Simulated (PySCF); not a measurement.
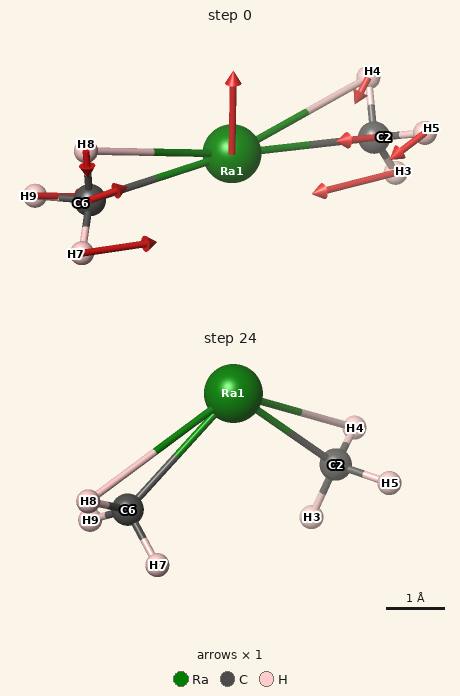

The structure of C₂H₆Ra before (top) and after (bottom) a relaxation, at one scale. The red arrows give the displacements, at their true length.

Style: ball-and-stick. Shown at a tilt.

The start is a saddle point found before, displaced along its imaginary mode.

These are results of PySCF 2.14.0, RKS B3LYP, Ra CRENBL with ECP78, C def2-SVP, H def2-SVP; non-relativistic Hamiltonian with scalar-relativistic core potentials; density fitting, not measurements. 

Question: Describe what moved and what it gained.

Answer: The largest move after the best rigid fit is that of H3, 1.73 Å. By element the largest moves are H 1.73 Å, Ra 1.56 Å, C 0.80 Å. Near-neighbour distances that change, for instance: Ra1–C2 2.954 → 2.775 Å, Ra1–C6 2.954 → 2.775 Å, Ra1–H8 3.324 → 3.417 Å, C6–H8 1.137 → 1.110 Å. Among the angles between lasting bonds that change: C2–Ra1–C6 169.1° → 101.8°, Ra1–C6–H8 98.8° → 116.4°, Ra1–C2–H3 129.8° → 112.5°. After 24 geometry steps the energy has fallen by 14.6 kcal/mol. Largest force component: 0.46 eV/Å at the start, 0.019 eV/Å at the end. The run took 69 s on 2 threads of Arm Neoverse V2, on a shared host, peak memory 1.3 GiB.
